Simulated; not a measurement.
# TaW: from a guess to a relaxed structure, part 2 of 2

Where does this trial cell of TaW go when cell and atoms are let free?

DFT PBE, scalar-relativistic, plane waves, PAW. The steps go on from the part before.

## 4. Relaxation on the finer mesh

The end of the coarse run is made exact in the group found at a tolerance of 0.06 Å and reduced to its primitive cell.

input.yaml reads:

```yaml
crystal:
  lattice:
    - [0.0, 2.6910930857, 2.6910930857]
    - [2.6910930857, 0.0, 2.6910930857]
    - [2.6910930857, 2.6910930857, 0.0]
  atoms:
    - { symbol: Ta, position: [0.5, 0.5, 0.5] }
    - { symbol: W, position: [0.0, 0.0, 0.0] }
basis:
  ecutwfc: 420
kpoints:
  mp_grid: { grid: [18, 18, 18] }
hamiltonian:
  xc: pbe
scf:
  occupations: { method: gaussian, width: 0.1 }
output:
  forces: true
  stress: true
  eigenvalues: true
  write_density: true
  write_potential: true
  elf: true
  volumetric_format: npy
relax:
  adjacent_minimum: "off"
  f_tol: 0.01
  max_steps: 80
  cell: { stress_tol: 0.05 }
```

Started as:

```bash
$ dft run input.yaml --threads 1 --pin off --max-ram 2560MiB --backend cpu --events-out ev --progress --plain --runs-dir out
```

What it wrote:

```text
Warning: RAYON_NUM_THREADS=1 ignored (pool sized by the plan → 1); use --threads N
Engine: dft, aarch64-unknown-linux-gnu
Pseudopotentials: kind: paw
Pseudopotential: Ta, paw, valence charge 13, recommended cutoff 420 eV (normal), Ta.paw
Pseudopotential: W, paw, valence charge 14, recommended cutoff 420 eV (normal), W.paw
Functional definition: PBE
  parameter kappa = 0.804
  parameter beta = 0.06672455060314922
  exchange = pbe_x(kappa = kappa, mu = beta*pi^2/3)
  correlation = pbe_c(beta = beta)
Crystal: 2 atoms, lattice volume = 38.978 Å³
Basis set: ecut = 420 eV, 749 PW (Γ), exchange–correlation on 54×54×54 points (8 copies of the dense FFT grid, shifted against one another)
Bands: 18, of which v1, the nominal top of the filled ones, is band 14 counted from 1 (13 counted from 0)
Symmetry: 48 space group operations
Space group: Fm-3m (ITA 225), of the structure as read, at distance tolerance 3.4e-5 Å
k-points: 195 of 5832
Non-local potential: Ta, projectors of the file, l = 0: 3, l = 1: 2, l = 2: 2, l = 3: 1
Non-local potential: W, projectors of the file, l = 0: 3, l = 1: 2, l = 2: 2, l = 3: 1
PAW form: soft (Blöchl's): semilocal exchange-correlation on the pseudo side does not see the compensation charge
PAW one-centre angular grid: Ta, 590 points (default); XC on 64 Gauss nodes
PAW one-centre angular grid: W, 590 points (default); XC on 64 Gauss nodes
Initial density: superposition of atomic densities (neutral atoms: chi_scale 0, normalization atom), corrected by the library's trained network
Initial wavefunctions: pseudopotential atomic-orbital guess
Functional: x = pbe(κ = 0.804, μ = 0.2195149727645171), c = pbe(β = 0.06672455060314922)
SCF iter   1: F=—  HF=-20314.709885 eV  |F-HF|=—  |Δ(HF+E_count)|=         —  Δρ=5.03e-3  dr2=3.71e-3  ethr=1.77e-3  ⟨swp⟩=5.1  Hψ=15925  notcnv=0
preconditioner: auto → Kerker (q_TF=auto, 2.566 Å⁻¹)  [metal: Δε(μ)=0.016 eV  Ē_g=4.907 eV  σ=0.100 eV  W_gap=0.09  n_scr=14 (ndim 8)  ℏωp=19.7 eV  f_vac=0.000  D(μ)=0.92/eV (n_scr^D=8)]
SCF iter   2: F=—  HF=-20314.710630 eV  |F-HF|=—  |Δ(HF+E_count)|=   7.45e-4  Δρ=2.94e-3  dr2=1.25e-3  ethr=1.37e-5  ⟨swp⟩=1.3  Hψ=5353  notcnv=0
SCF iter   3: F=—  HF=-20314.710903 eV  |F-HF|=—  |Δ(HF+E_count)|=   2.73e-4  Δρ=2.15e-4  dr2=1.30e-5  ethr=4.64e-6  ⟨swp⟩=2.0  Hψ=4030  notcnv=0
SCF iter   4: F=—  HF=-20314.710903 eV  |F-HF|=—  |Δ(HF+E_count)|=   6.84e-8  Δρ=5.04e-5  dr2=9.24e-7  ethr=4.81e-8  ⟨swp⟩=1.7  Hψ=4048  notcnv=0
iter 5 did not close the SCF: its close was put off for the readings that it lacked (scf_convergence_deferred on its scf_iter line)
SCF iter   5: F=-20314.710903 eV  HF=-20314.710903 eV  |F-HF|=3.94e-9  |Δ(HF+E_count)|=   8.90e-8  Δρ=1.07e-5  dr2=3.40e-8  ethr=3.42e-9  ⟨swp⟩=1.0  Hψ=3495  notcnv=0
SCF iter   6: F=-20314.710903 eV  HF=-20314.710903 eV  |F-HF|=1.24e-10  |Δ(HF+E_count)|=   6.20e-9  Δρ=1.94e-6  dr2=1.09e-9  ethr=1.26e-10  ⟨swp⟩=6.7  Hψ=19868  notcnv=0
SCF 1 converged in 6 iterations: F = -20314.710903 eV  dr2 = 1.09e-9
relax step   1: F+E_penalty+E_count = -20314.71090312 eV  Δ(F+E_penalty+E_count) = +0.000e0 eV  max|allowed force component| = 1.183e-28 eV/Å  Δτ_max = 0.0000 Å  P = -0.681 GPa  Ω = 38.978 Å³  (6 SCF iters, dr2 threshold 1.00e-7 eV, accepted)
Crystal: 2 atoms, lattice volume = 38.546 Å³
Initial density: handed on by an earlier stage of this run
Initial wavefunctions: those handed on with the density
iter 1 solved again at ethr=1.54e-6 eV; its pass at ethr=3.10e-3 eV (dr2=4.15e-4 eV) is discarded
SCF iter   1: F=—  HF=-20314.710253 eV  |F-HF|=—  |Δ(HF+E_count)|=         —  Δρ=7.71e-4  dr2=3.82e-4  ethr=1.54e-6  ⟨swp⟩=2.0  Hψ=20053  notcnv=0
preconditioner: auto → Kerker (q_TF=auto, 2.571 Å⁻¹)  [metal: Δε(μ)=0.021 eV  Ē_g=4.964 eV  σ=0.100 eV  W_gap=0.12  n_scr=14 (ndim 8)  ℏωp=19.8 eV  f_vac=0.000  D(μ)=0.93/eV (n_scr^D=8)]
SCF iter   2: F=—  HF=-20314.710215 eV  |F-HF|=—  |Δ(HF+E_count)|=   3.83e-5  Δρ=4.20e-4  dr2=1.11e-4  ethr=1.41e-6  ⟨swp⟩=1.1  Hψ=3526  notcnv=0
SCF iter   3: F=—  HF=-20314.710190 eV  |F-HF|=—  |Δ(HF+E_count)|=   2.49e-5  Δρ=6.13e-5  dr2=2.34e-6  ethr=4.11e-7  ⟨swp⟩=2.0  Hψ=4108  notcnv=0
iter 4 did not close the SCF: its close was put off for the readings that it lacked (scf_convergence_deferred on its scf_iter line)
SCF iter   4: F=-20314.710189 eV  HF=-20314.710189 eV  |F-HF|=8.25e-8  |Δ(HF+E_count)|=   7.99e-7  Δρ=1.71e-5  dr2=1.43e-7  ethr=8.66e-9  ⟨swp⟩=2.0  Hψ=4266  notcnv=0
iter 5 did not close the SCF: its close was put off for the readings that it lacked (scf_convergence_deferred on its scf_iter line)
SCF iter   5: F=-20314.710189 eV  HF=-20314.710189 eV  |F-HF|=3.50e-9  |Δ(HF+E_count)|=   5.69e-9  Δρ=3.68e-6  dr2=6.76e-9  ethr=5.30e-10  ⟨swp⟩=2.0  Hψ=4105  notcnv=0
SCF iter   6: F=-20314.710189 eV  HF=-20314.710189 eV  |F-HF|=7.28e-12  |Δ(HF+E_count)|=  4.69e-10  Δρ=5.68e-7  dr2=1.10e-10  ethr=2.50e-11  ⟨swp⟩=5.6  Hψ=18073  notcnv=0
SCF 2 converged in 6 iterations: F = -20314.710189 eV  dr2 = 1.10e-10
relax step   2: F+E_penalty+E_count = -20314.71018886 eV  Δ(F+E_penalty+E_count) = +7.143e-4 eV  max|allowed force component| = 9.762e-30 eV/Å  Δτ_max = 0.0000 Å  P = +1.333 GPa  Ω = 38.546 Å³  energy of the carried Pulay correction = +1.389e-4 eV  (6 SCF iters, dr2 threshold 2.00e-7 eV, rejected (line search))
Crystal: 2 atoms, lattice volume = 38.831 Å³
iter 1 solved again at ethr=6.66e-7 eV; its pass at ethr=3.10e-3 eV (dr2=1.80e-4 eV) is discarded
SCF iter   1: F=—  HF=-20314.711297 eV  |F-HF|=—  |Δ(HF+E_count)|=         —  Δρ=5.12e-4  dr2=1.71e-4  ethr=6.66e-7  ⟨swp⟩=2.0  Hψ=19814  notcnv=0
preconditioner: auto → Kerker (q_TF=auto, 2.568 Å⁻¹)  [metal: Δε(μ)=0.009 eV  Ē_g=4.928 eV  σ=0.100 eV  W_gap=0.05  n_scr=14 (ndim 8)  ℏωp=19.8 eV  f_vac=0.000  D(μ)=0.92/eV (n_scr^D=8)]
SCF iter   2: F=—  HF=-20314.711279 eV  |F-HF|=—  |Δ(HF+E_count)|=   1.80e-5  Δρ=2.79e-4  dr2=4.94e-5  ethr=6.33e-7  ⟨swp⟩=1.1  Hψ=3526  notcnv=0
SCF iter   3: F=—  HF=-20314.711266 eV  |F-HF|=—  |Δ(HF+E_count)|=   1.30e-5  Δρ=4.06e-5  dr2=1.04e-6  ethr=1.83e-7  ⟨swp⟩=2.0  Hψ=4109  notcnv=0
SCF iter   4: F=—  HF=-20314.711267 eV  |F-HF|=—  |Δ(HF+E_count)|=   1.48e-6  Δρ=1.13e-5  dr2=6.41e-8  ethr=3.84e-9  ⟨swp⟩=2.0  Hψ=4264  notcnv=0
SCF iter   5: F=—  HF=-20314.711267 eV  |F-HF|=—  |Δ(HF+E_count)|=   2.64e-9  Δρ=2.52e-6  dr2=3.29e-9  ethr=2.38e-10  ⟨swp⟩=2.0  Hψ=4165  notcnv=0
SCF iter   6: F=—  HF=-20314.711267 eV  |F-HF|=—  |Δ(HF+E_count)|=  1.96e-10  Δρ=3.88e-7  dr2=4.74e-11  ethr=1.22e-11  ⟨swp⟩=2.1  Hψ=4404  notcnv=0
SCF iter   7: F=-20314.711267 eV  HF=-20314.711267 eV  |F-HF|=1.09e-11  |Δ(HF+E_count)|=  1.46e-11  Δρ=7.52e-8  dr2=2.53e-12  ethr=1.00e-12  ⟨swp⟩=5.9  Hψ=14098  notcnv=0
SCF 3 converged in 7 iterations: F = -20314.711267 eV  dr2 = 2.53e-12
relax step   3: F+E_penalty+E_count = -20314.71126733 eV  Δ(F+E_penalty+E_count) = -3.642e-4 eV  max|allowed force component| = 8.382e-30 eV/Å  Δτ_max = 0.0000 Å  P = -0.007 GPa  Ω = 38.831 Å³  energy of the carried Pulay correction = +4.714e-5 eV  (7 SCF iters, accepted)
Initial wavefunctions: pseudopotential atomic-orbital guess (no wavefunctions were taken with the density)
iter 1 solved again at ethr=4.18e-8 eV; its pass at ethr=3.10e-3 eV (dr2=1.13e-5 eV) is discarded
SCF iter   1: F=—  HF=-20314.711227 eV  |F-HF|=—  |Δ(HF+E_count)|=         —  Δρ=7.62e-6  dr2=3.10e-9  ethr=4.18e-8  ⟨swp⟩=3.9  Hψ=25501  notcnv=0
preconditioner: auto → Kerker (q_TF=auto, 2.568 Å⁻¹)  [metal: Δε(μ)=0.013 eV  Ē_g=4.927 eV  σ=0.100 eV  W_gap=0.07  n_scr=14 (ndim 8)  ℏωp=19.8 eV  f_vac=0.000  D(μ)=0.92/eV (n_scr^D=8)]
SCF iter   2: F=—  HF=-20314.711224 eV  |F-HF|=—  |Δ(HF+E_count)|=   2.90e-6  Δρ=4.01e-6  dr2=8.54e-10  ethr=1.15e-11  ⟨swp⟩=3.0  Hψ=6931  notcnv=0
iter 3 did not close the SCF: its close was put off for the readings that it lacked (scf_convergence_deferred on its scf_iter line)
SCF iter   3: F=-20314.711224 eV  HF=-20314.711224 eV  |F-HF|=3.64e-12  |Δ(HF+E_count)|=  4.37e-10  Δρ=3.94e-7  dr2=1.57e-11  ethr=3.16e-12  ⟨swp⟩=2.7  Hψ=6067  notcnv=0
iter 4 did not close the SCF: its close was put off for the readings that it lacked (scf_convergence_deferred on its scf_iter line)
SCF iter   4: F=-20314.711224 eV  HF=-20314.711224 eV  |F-HF|=7.28e-12  |Δ(HF+E_count)|=  3.64e-12  Δρ=1.00e-7  dr2=1.94e-12  ethr=1.00e-12  ⟨swp⟩=1.0  Hψ=3510  notcnv=0
iter 5 did not close the SCF: its close was put off for the readings that it lacked (scf_convergence_deferred on its scf_iter line)
SCF iter   5: F=-20314.711224 eV  HF=-20314.711224 eV  |F-HF|=3.64e-12  |Δ(HF+E_count)|=    0.00e0  Δρ=1.01e-8  dr2=2.99e-14  ethr=1.00e-12  ⟨swp⟩=1.0  Hψ=3510  notcnv=0
iter 6 did not close the SCF: its close was put off for the readings that it lacked (scf_convergence_deferred on its scf_iter line)
SCF iter   6: F=-20314.711224 eV  HF=-20314.711224 eV  |F-HF|=3.64e-12  |Δ(HF+E_count)|=  7.28e-12  Δρ=2.31e-9  dr2=1.76e-15  ethr=1.00e-12  ⟨swp⟩=1.0  Hψ=3510  notcnv=0
SCF iter   7: F=-20314.711224 eV  HF=-20314.711224 eV  |F-HF|=7.28e-12  |Δ(HF+E_count)|=    0.00e0  Δρ=6.56e-10  dr2=2.19e-16  ethr=1.00e-12  ⟨swp⟩=2.5  Hψ=9039  notcnv=0
SCF 4 converged in 7 iterations: F = -20314.711224 eV  dr2 = 2.19e-16
relax step   4: F+E_penalty+E_count = -20314.71122380 eV  Δ(F+E_penalty+E_count) = +4.353e-5 eV  max|allowed force component| = 1.200e-29 eV/Å  Δτ_max = 0.0000 Å  P = -0.008 GPa  Ω = 38.831 Å³  stress off target by 8.01e-3 GPa  SCF on the basis re-selected at this cell (its energy is not comparable with the rows above)  (7 SCF iters)
basis re-selected at this cell: Δ(F+E_penalty+E_count) = +4.353e-5 eV, ΔP = -0.001 GPa vs the last step (what re-selecting the basis moved, of the pressure what is left beyond the Pulay correction that the steps carried, after the strain that the cell walked since its last selection, with what the two solves' SCF thresholds leave and, on support functions, any second-order correction that the steps lacked; it is no measure of the basis error at this ecutwfc). This SCF's stress stands 8.01e-3 GPa from its target on what of the cell is left free (relax.cell.stress_tol is 5.00e-2 GPa) and its largest allowed force component is 1.20e-29 eV/Å (relax.f_tol is 1.00e-2 eV/Å): within both
SCF converged after 7 iterations
Free energy (F): -20314.711224 eV
Harris-Foulkes:  -20314.711224 eV  (|F-HF|=7.28e-12)
Internal energy: -20314.706604 eV  (E = F + TS)
E sigma→0 (E₀):  -20314.708914 eV
Entropy (-TS):   -0.004620 eV (-2.310 meV/atom)
Fermi energy:    17.413714 eV
--- Per-component energies (eV) ---
  E_band       = -270.234054
  E_kinetic    = 812.238404
  E_local      = -1438.090735  (includes V_loc(G=0)·N_el)
  E_nonlocal   = 19.324246
  E_hartree    = 507.043087
  E_xc         = -482.816667
  E_vxc        = -439.536471  (∫ρ·V_xc dr)
  E_paw        = -16959.662407  (= ΣΔE_a)
  E_vpaw       = -238.255777  (= ΣTr[D̂ρ^β])
  E_aug_tail   = 0.000105  (compensation charges beyond the density's cutoff)
  E_ewald      = -2772.742637
  E_smearing   = -0.004620  (= −TS)
  E_closure    = -0.000000  (closes the sum)
  Σ components = -20314.711224   (vs F -20314.711224, Δ=0.00e0)
--- Forces (eV/Å), atoms counted from 1 ---
  atom   1  Ta     0.00000000    -0.00000000     0.00000000
  atom   2  W     -0.00000000     0.00000000     0.00000000
  max |Σ_I F_I| component: 2.23e-29 eV/Å
--- Stress (GPa, compression-positive) ---
       -0.008013       0.000000      -0.000000
       -0.000000      -0.008013      -0.000000
       -0.000000      -0.000000      -0.008013
  P = ⅓ Tr σ = -0.0080 GPa (-0.080 kbar)
--- Band table (eV; the first three rows and the last of 195) ---
  k-point 0: bands = ["-56.0685", "-50.1068", "-20.3932", "-20.3932", "-20.3932", "-16.5791", "-16.5791", "-16.5791", "9.5901", "14.0180", "14.0180", "14.3893", "14.3893", "14.3893", "22.9210", "22.9210", "22.9210", "24.9140"]
  k-point 1: bands = ["-56.0684", "-50.1068", "-20.3934", "-20.3923", "-20.3923", "-16.5837", "-16.5818", "-16.5818", "9.6638", "14.0652", "14.0652", "14.3836", "14.4370", "14.4370", "22.8069", "22.8475", "22.8475", "25.0455"]
  k-point 2: bands = ["-56.0681", "-50.1069", "-20.3940", "-20.3899", "-20.3899", "-16.5972", "-16.5896", "-16.5896", "9.8830", "14.2062", "14.2062", "14.3705", "14.5794", "14.5794", "22.4815", "22.6283", "22.6283", "24.5628"]
  k-point 194: bands = ["-56.0642", "-50.1071", "-20.4862", "-20.4741", "-20.3761", "-16.6824", "-16.5697", "-16.5686", "14.0267", "14.2864", "14.6235", "14.6771", "16.8025", "18.1128", "18.9269", "20.1370", "20.6057", "21.1509"]
--- Relaxed structure (3 steps of the walk, 2 accepted, 1 SCFs on fresh bases) ---
  F+E_penalty+E_count = -20314.71122380 eV   max|allowed force component| = 1.200e-29 eV/Å   (the final SCF, on the basis selected at the relaxed cell)
  cell:  # Å, volume = 38.8306 Å³
    - [-6.369215041119487e-35, 2.687703922019752, 2.687703922019752]
    - [2.687703922019752, -5.095372032895589e-35, 2.687703922019752]
    - [2.687703922019752, 2.687703922019752, 6.369215041119487e-35]
  atoms:
    - { symbol: Ta, position: [0.5, 0.5, 0.5] }
    - { symbol: W, position: [6.729320623393501e-47, -6.661518904266111e-47, -6.8988249212119775e-47] }
```

Run time: 26 s. Hardware: 1 thread of Arm Neoverse V2, shared host; peak memory 0.42 GiB.

Relaxation path:

| step | E - E(step 1) (eV/cell) | largest force component (eV/Å) | pressure (GPa) | volume (Å³) |
| --- | --- | --- | --- | --- |
| 1 | 0.0000 | 0.0000 | -0.68 | 38.98 |
| 2 | 0.0007 | 0.0000 | 1.33 | 38.55 |
| 3 | -0.0004 | 0.0000 | -0.01 | 38.83 |
| 4 | -0.0003 | 0.0000 | -0.01 | 38.83 |

Step 1 is the start. Step 4 repeats the geometry before it on a plane-wave basis chosen anew for that cell, so its energy need not be comparable with the rows above. Step 2 was tried and not accepted.

Lengths and angles in the start's conventional setting:

|  | before | after | change |
| --- | --- | --- | --- |
| a (Å) | 5.382 | 5.375 | -0.1 % |
| b (Å) | 5.382 | 5.375 | -0.1 % |
| c (Å) | 5.382 | 5.375 | -0.1 % |
| volume (Å³/atom) | 19.49 | 19.42 | -0.4 % |
| shortest distance (Å) | 2.691 | 2.688 | -0.1 % |
| space group (0.01 Å) | Fm-3m | Fm-3m | same |

Forces and stress were held to the start's 48 operations: a distortion of lower symmetry was not tested.

The maps below are laid out on this run's own conventional cell (a, b, c = 5.375, 5.375, 5.375 Å).

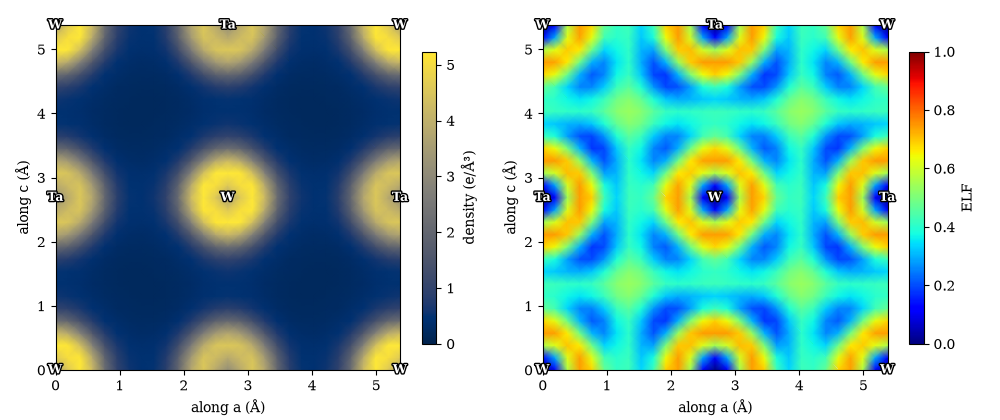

Density (left) and ELF (right) in a lattice plane of the grid's cell (edges 5.38 and 5.38 Å, at 0.000 of the third edge), which holds Ta and W. Only atoms in the plane are labelled. Both are smooth fields of the valence electrons: close to the nuclei they are not physical.

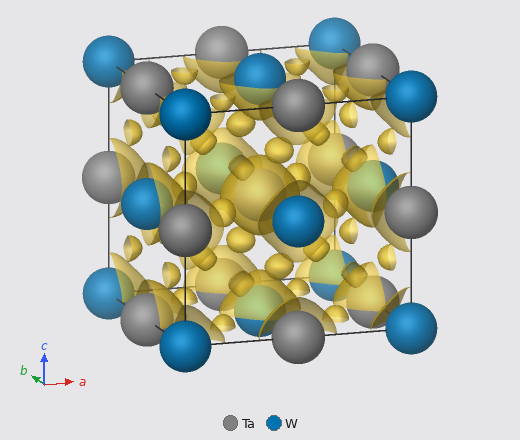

Surface of ELF = 0.48, drawn in one cell.

The highest ELF values outside the cores: 0.54 between the atoms, 1.9 Å from W.

## 5. What came out

The summary covers parts 1 to 2. Changes of volume or cell count from the first structure of part 1.

```
                              quantity                                                                      value
symmetry at the end (tolerance 0.05 Å)                                                space group Fm-3m (No. 225)
                     conventional cell  a = 5.375 Å, b = 5.375 Å, c = 5.375 Å, α = 90.00°, β = 90.00°, γ = 90.00°
                                volume                                                              19.42 Å³/atom
              energy over the elements                                                              +1.18 eV/atom
                       gap on the mesh                                                               none (metal)
```

**Reading.** The space group Fm-3m (No. 225) is kept, and the volume per atom shrinks by 5.0 % from the first guess. With a positive formation energy it can't be a ground state. No finished test with a distortion of lower symmetry is shown, so the end may be a saddle point. The runs treat Ta, W without spin-orbit coupling.
